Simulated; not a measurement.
# HfN/AlN/NbN: conductance against the thickness of the layer, part 4 of 7

Aim: the conductance of HfN/AlN/NbN junctions as the barrier thickens. The lower electrode is HfN rock salt(111), the upper one NbN rock salt(111); the barrier is AlN wurtzite(0001) (whole bilayers). In the first transport cell, after relaxation, the nearest pair of electrode and barrier is N–Al at 2.53 Å, at a slant, at the lower face and Nb–N at 2.09 Å, along the normal, at the upper one. All share a net of side 3.13 Å, which strains the lower electrode by -2.3 %, the upper one by +0.1 % and the barrier by +0.0 %, against typed lattice constants near PBE's. The first steps treat the bulk electrodes alone.

PBE DFT, plane waves, PAW files (the session's first sound run).

So far. Step 4 (Relaxing the interfaces): The largest force component on a free atom ends at 0.017 eV/Å. At one or more of this run's solves the program warned of density in the dipole ramp over its bound, where dipole, forces and levels can be off.

### Step 5. Transmission over a wide range of energy

This step: PBE DFT, plane waves, PAW files; ballistic transmission by layer matching between semi-infinite leads.

System of this step: HfN/AlN/NbN. The cell holds 38 atoms: 19 N, 7 Hf, 4 Al and 8 Nb. Its edges and angles: a = 3.130 Å, b = 3.130 Å, c = 62.540 Å, α = 90.0°, β = 90.0°, γ = 120.0°. Regions: left electrode, 15 atoms (8 N and 7 Hf); barrier, 8 atoms (4 N and 4 Al); right electrode, 15 atoms (8 Nb and 7 N). Vacuum lies along c.

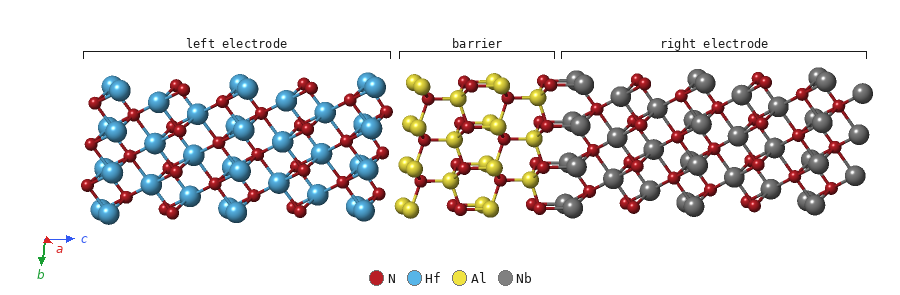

The cell of this step (nitrogen red, hafnium blue, aluminium yellow, niobium grey). Bonds to atoms that aren't drawn are left out. 1×3×1 cells are drawn. Some periodic images of atoms are drawn too.

The relaxed core is set between ideal electrode layers (this cell holds 8 atomic planes between the electrodes; where that differs from the relaxed slab, whole periods were copied in or cut out without a new relaxation), which the solver continues as semi-infinite leads. A wide energy window on a coarse mesh (12×12) shows where the Fermi level lies against the barrier's bands; the projected density of states shows how far the metals' states reach in.

Input file input.yaml:

```yaml
crystal:
  lattice:
    - [3.13, 0.0, 0.0]
    - [-1.565, 2.7106595138, 0.0]
    - [0.0, 0.0, 62.5395754701]
  atoms:
    - { symbol: "N", position: [0.66666667, 0.33333333, 0.1119291256] }
    - { symbol: Hf, position: [0.0, 0.0, 0.1334383197] }
    - { symbol: "N", position: [0.33333333, 0.66666667, 0.1549475137] }
    - { symbol: Hf, position: [0.66666667, 0.33333333, 0.1764567078] }
    - { symbol: "N", position: [0.0, 0.0, 0.1979659018] }
    - { symbol: Hf, position: [0.33333333, 0.66666667, 0.2194750958] }
    - { symbol: "N", position: [0.66666667, 0.33333333, 0.2409842899] }
    - { symbol: Hf, position: [0.0, 0.0, 0.2624934839] }
    - { symbol: "N", position: [0.33333333, 0.66666667, 0.2840026779] }
    - { symbol: Hf, position: [0.66666667, 0.33333333, 0.305511872] }
    - { symbol: "N", position: [0.0, 0.0, 0.327021066] }
    - { symbol: Hf, position: [0.33333333, 0.66666667, 0.3485302601] }
    - { symbol: "N", position: [0.66666667, 0.33333333, 0.3700394541] }
    - { symbol: Hf, position: [0.0, 0.0, 0.3915486481] }
    - { symbol: "N", position: [0.33333333, 0.66666667, 0.410373971] }
    - { symbol: "N", position: [0.66666667, 0.33333333, 0.4488608041] }
    - { symbol: Al, position: [0.0, 0.0, 0.4386924502] }
    - { symbol: "N", position: [0.0, 0.0, 0.4891389032] }
    - { symbol: Al, position: [0.66666667, 0.33333333, 0.4791255471] }
    - { symbol: "N", position: [0.66666667, 0.33333333, 0.5293962719] }
    - { symbol: Al, position: [0.0, 0.0, 0.5194081622] }
    - { symbol: "N", position: [0.0, 0.0, 0.5691407064] }
    - { symbol: Al, position: [0.66666667, 0.33333333, 0.5597315894] }
    - { symbol: Nb, position: [0.0, 0.0, 0.6025090486] }
    - { symbol: "N", position: [0.33333333, 0.66666667, 0.6232390929] }
    - { symbol: Nb, position: [0.66666667, 0.33333333, 0.6436107684] }
    - { symbol: "N", position: [0.0, 0.0, 0.6639824439] }
    - { symbol: Nb, position: [0.33333333, 0.66666667, 0.6843541194] }
    - { symbol: "N", position: [0.66666667, 0.33333333, 0.7047257949] }
    - { symbol: Nb, position: [0.0, 0.0, 0.7250974704] }
    - { symbol: "N", position: [0.33333333, 0.66666667, 0.7454691459] }
    - { symbol: Nb, position: [0.66666667, 0.33333333, 0.7658408214] }
    - { symbol: "N", position: [0.0, 0.0, 0.7862124969] }
    - { symbol: Nb, position: [0.33333333, 0.66666667, 0.8065841724] }
    - { symbol: "N", position: [0.66666667, 0.33333333, 0.8269558479] }
    - { symbol: Nb, position: [0.0, 0.0, 0.8473275234] }
    - { symbol: "N", position: [0.33333333, 0.66666667, 0.8676991989] }
    - { symbol: Nb, position: [0.66666667, 0.33333333, 0.8880708744] }
kpoints:
  mp_grid: { grid: [12, 12, 1] }
scf:
  occupations: { method: fermi_dirac, width: 0.1 }
  max_iter: 150
hamiltonian:
  xc: pbe
output:
  transmission:
    kmesh: [12, 12]
    e_range: [-4, 2]
    de: 0.1
    leads: [[6, 8], [30, 32]]
  dos: { projected: true, e_range: [-6, 5], de: 0.05 }
  write_potential: true
  write_density: true
  volumetric_format: npy
  elf: true
```

Launch:

```console
dft run input.yaml --threads 4 --pin off --max-ram 12288MiB --backend cpu --events-out ev --progress --plain --runs-dir out
```

Numbers of over 12 decimals in the logs are rounded to 6 here.

Output:

```text
[...]
Crystal: 38 atoms, lattice volume = 530.609 Å³
Basis set: ecut = 420 eV, 10289 PW (Γ)
Bands: 236, of which v1, the nominal top of the filled ones, is band 197 counted from 1 (196 counted from 0)
Symmetry: 6 space group operations
[...]
k-points: 19 of 144 (time reversal used)
[...]
SCF iter   1: F=—  HF=-155961.413894 eV  |F-HF|=—  |Δ(HF+E_count)|=         —  Δρ=3.17e-2  dr2=1.63e3  ethr=1.77e-3  ⟨swp⟩=8.2  Hψ=20766  notcnv=0  defer=11
[...]
SCF iter  15: F=-155957.409826 eV  HF=-155957.409826 eV  |F-HF|=6.90e-9  |Δ(HF+E_count)|=   6.14e-9  Δρ=7.01e-7  dr2=7.38e-9  ethr=2.54e-11  ⟨swp⟩=13.5  Hψ=15516  notcnv=0
SCF 1 converged in 15 iterations: F = -155957.409826 eV  dr2 = 7.38e-9
[...]
transmission: 109 of 1083 steps passed
transmission: 219 of 1083 steps passed
[...]
transmission: 1083 of 1083 steps passed
WARN: The output density's exchange-correlation potential varies sharply where the density is thin. Do not read a vacuum level from v_tot or v_xc, or from such a field of the output density. On a cell that repeats whose density bears no net charge and no dipole along the vacuum's axis use v_es (v_loc + v_h of the components); under efield.dipole_correction with no amplitude use v_es + v_field, which holds any externa [...]
SCF converged after 15 iterations
Free energy (F): -155957.409826 eV
[...]
Internal energy: -155956.932027 eV  (E = F + TS)
E sigma→0 (E₀):  -155957.170927 eV
Entropy (-TS):   -0.477798 eV (-12.574 meV/atom)
Fermi energy:    13.740944 eV
[...]
--- Band table (eV; the first three rows and the last of 19) ---
  k-point 0: bands = [... 193 lower, 13.0291, 13.2474, 13.2922, 13.2922, 13.4831, 13.5299, 13.5299, 13.7074, ... 35 higher]
  k-point 1: bands = [... 193 lower, 13.0687, 13.1604, 13.3147, 13.4266, 13.4362, 13.5315, 13.5900, 13.7219, ... 35 higher]
  k-point 2: bands = [... 193 lower, 13.0200, 13.3145, 13.3747, 13.3783, 13.5279, 13.6154, 13.7721, 13.8282, ... 35 higher]
  k-point 18: bands = [... 193 lower, 13.5352, 13.8941, 14.1941, 14.2142, 14.3172, 14.6689, 14.6919, 14.6970, ... 35 higher]
--- Transmission ---
  basis      : 73 plane waves across, 57 finite elements along
  points     : 19, standing for a mesh of 12 x 12
  energies   : 61 from -4.000000 to 2.000000 eV about the Fermi level, 0.100000 eV apart; the leads are filled to 0.000000 eV, and channels, transmission and decay are at 0.000000 eV
  crystal 0  : Hf1N1, at the sites [6, 8], period 2.6904 Å, over 18.83 Å; its Hamiltonian steps by up to 79.4 meV: too much for a lead, lay more layers or, if its atoms are ordered, name the step of that order
    offset         : up to 0.0000 Å between an atom of the period and one for which it stands
    channels       : 1.291667e0 a spin
    conductance    : none, the energies end too early or step too widely for 300 K: set another output.transmission.e_range or a lower de, or, where they end at an eighth of basis.ecutwfc, a higher one
    slowest decay  : 0.3695 /Å at (0.3333, 0.3333)
  crystal 1  : Nb1N1, at the sites [30, 32], period 2.5481 Å, over 17.84 Å; its Hamiltonian steps by up to 17.6 meV
[...]
channels       : 1.763889e0 a spin
[...]
slowest decay  : 0.0344 /Å at (0.3333, 0.3333)
  junction   : crystal 0 to crystal 1, 16.26 to 45.22 Å
    transmission   : 1.344134e-4 a spin
[...]
```

Wall time 4.4 min (4 threads of Arm Neoverse V1, shared host); peak memory 4.3 GiB.

Reading the cycles: dr2 is the Hartree energy of the density residual (eV), the measure of convergence; HF is the Harris–Foulkes estimate of the energy, which meets the free energy F at convergence.

Numbers from this step:

- free energy: -155957.4098 eV
- Fermi energy: 13.74 eV
- level to which the leads are filled: 0 eV from the Fermi level
- transmission at the Fermi level (a spin, zone mean): 1.34e-4
- channels of the lower lead: 1.292
- channels of the upper lead: 1.764
- potential step in the lower lead: 79.4 meV
- potential step in the upper lead: 17.6 meV

One spin. The transmission, zone mean by energy, zero at the Fermi level:

```csv
energy (eV),"transmission, zone mean"
-4.000,0.00183
-3.500,0.0515
-3.000,0.0207
-2.800,0.0430
-2.500,0.00839
-2.300,0.0268
-2.000,0.00111
-1.500,4.2e-4
-1.000,2.4e-4
-0.500,1.1e-4
0.000,1.3e-4
0.500,4.5e-5
1.000,4.7e-5
1.500,8.7e-5
2.000,1.9e-4
```

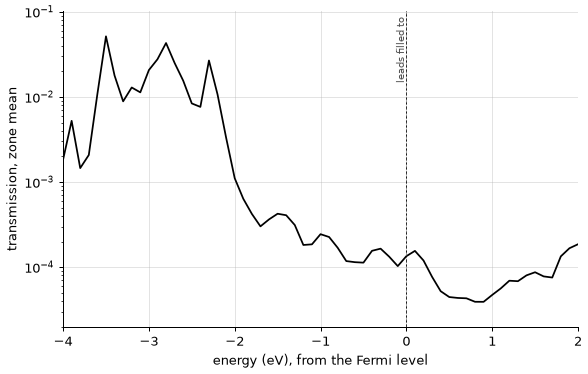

Transmission, zone mean, plotted against energy.

One spin. Open channels, zone mean against energy, zero at the Fermi level:

```csv
energy (eV),lower lead,upper lead
-4.0000,0.812,0.208
-3.8000,0.417,0.208
-3.5000,0.25,0.333
-3.3000,0.167,0.417
-3.0000,0.118,0.396
-2.8000,0.188,0.646
-2.5000,0.271,0.729
-2.3000,0.396,0.729
-2.0000,0.396,0.938
-1.8000,0.521,1.04
-1.5000,0.729,1.25
-1.3000,0.729,1.33
-1.0000,0.812,1.46
-0.8000,0.944,1.54
-0.5000,1.11,1.67
-0.3000,1.15,1.88
0.0000,1.29,1.76
0.2000,1.33,1.93
0.5000,1.5,2.06
0.7000,1.46,2.18
1.0000,1.67,2.31
1.2000,1.71,2.60
1.5000,1.71,2.58
1.7000,1.62,2.65
2.0000,1.80,2.24
```

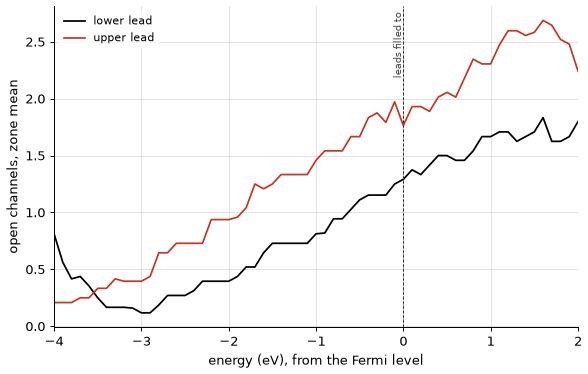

Open channels, zone mean against energy.

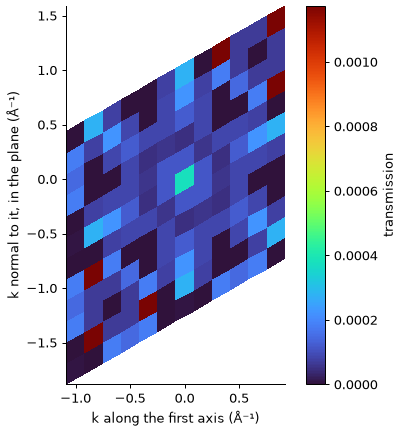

Transmission over k1 and k2. At 0.0000 eV from the Fermi level.

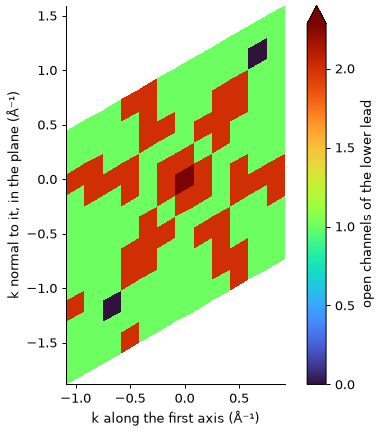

Open channels of the lower lead over k1 and k2. At 0.0000 eV from the Fermi level.

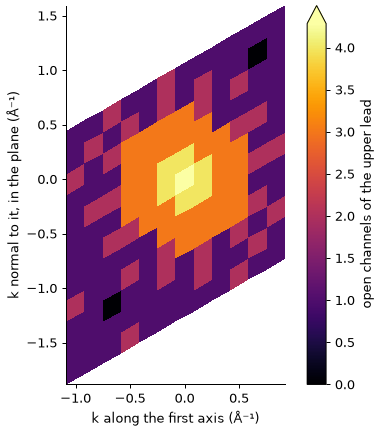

Open channels of the upper lead over k1 and k2. At 0.0000 eV from the Fermi level.

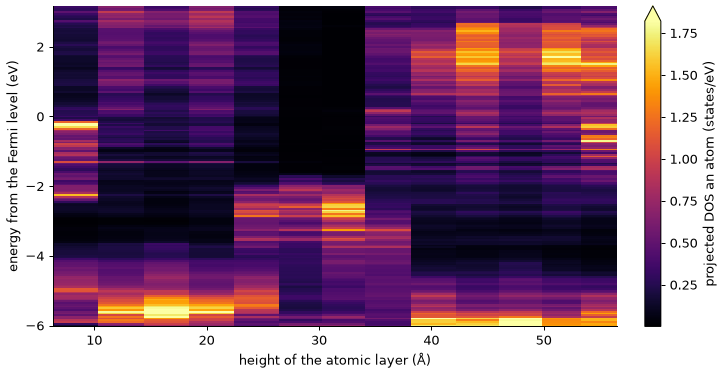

Projected DOS an atom over height of the atomic layer and energy from the Fermi level. Layers: N Hf N Hf N Hf N Hf N Hf N Hf N Hf N Al N Al N Al N Al N Nb N Nb N Nb N Nb N Nb N Nb N Nb N Nb; projections on atoms miss part of the total, and the computed bands can run out at the top of the range; a column is the mean of 3 neighbouring layers, the last of those left over.

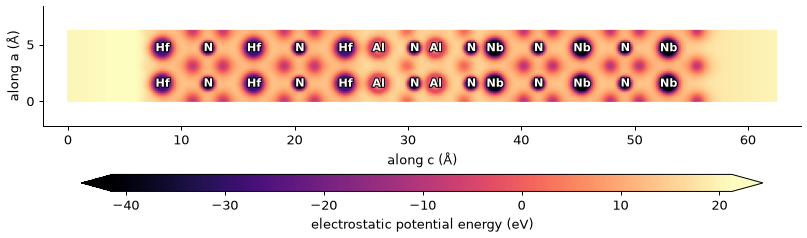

Electrostatic potential energy in the ca plane at fractional y = 0.000, with atoms of Hf and N and Al and Nb within 0.2 Å of it. With pseudopotentials it is smooth inside the atoms' cores, unlike the true potential. The map starts off the cell's origin, so that atoms lie inside it.

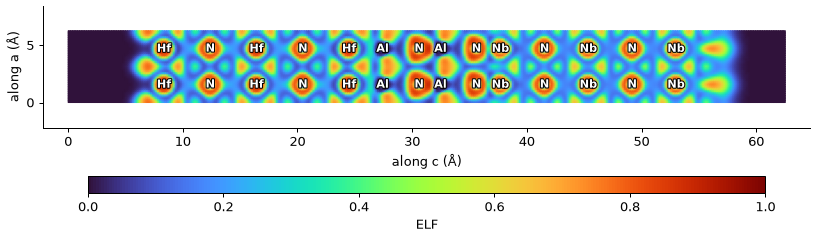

ELF in the ca plane at fractional y = 0.000, with atoms of Hf and N and Al and Nb within 0.2 Å of it. It is the smooth field of the valence electrons, not physical close to the nuclei. The map starts off the cell's origin, so that atoms lie inside it.

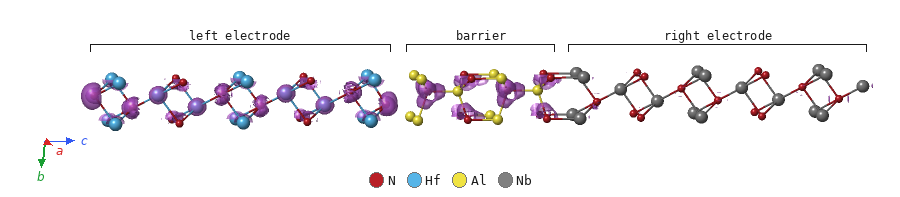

Surface of ELF = 0.81. Bonds to atoms that aren't drawn are left out.

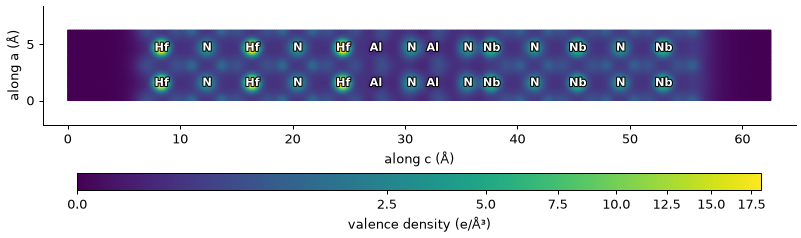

Valence density in the ca plane at fractional y = 0.000, with atoms of Hf and N and Al and Nb within 0.2 Å of it. It is the smooth field of the valence electrons, not physical close to the nuclei. The map starts off the cell's origin, so that atoms lie inside it. The colour scale is stretched toward low values.

At the Fermi level the transmission is 1.3e-4, as a zone mean for one spin on this coarse mesh. At the Fermi level the layers of this cell's barrier hold from 0.0022 to 0.066 states an eV and atom. In the worse lead the potential repeats within 79 meV, which the program flags as too much for a lead, so G carries that doubt.

(Part 4 of 7 ends here.)

[Logs are printed without paths, hosts, clocks, repeated set-up lines and the standing remarks that a program may print on its own settings, such as how far it seeks lower states.]

[Hosts, paths, dates, database ids (printed as entryN), source tags and the programs' standing remarks are cut or masked in the printed files.]
